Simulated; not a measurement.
```xyz
9
charge 0, multiplicity 1
Li   -1.2239   -1.3835   -1.3033
C    -0.1212   -0.0788   -0.3810
C     0.7305    1.1351   -0.5515
Si   -0.5327   -0.9698    1.0127
H     0.1531    1.9420   -1.0194
H     1.1789    1.5447    0.3615
H     1.5501    0.9287   -1.2508
H    -1.4364   -2.1285    0.6427
H    -0.2984   -0.9899    2.4892
```

What structure does this define?

The molecule is C₂H₅LiSi. The point group is Cs. Coordination, clear cases only: 1 C tetrahedral.

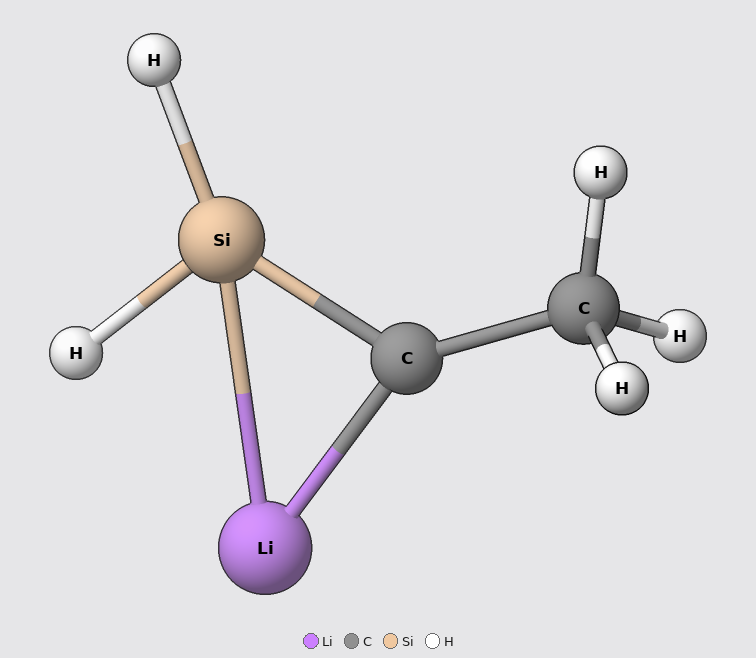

(Drawn from a calculation with the program.)

Timing: the PBE0-D4/def2-TZVPP run behind this (9 atoms in its input) took 3 s of wall time on 2 threads of Arm Neoverse V1. The host was shared, and the program was a development build.
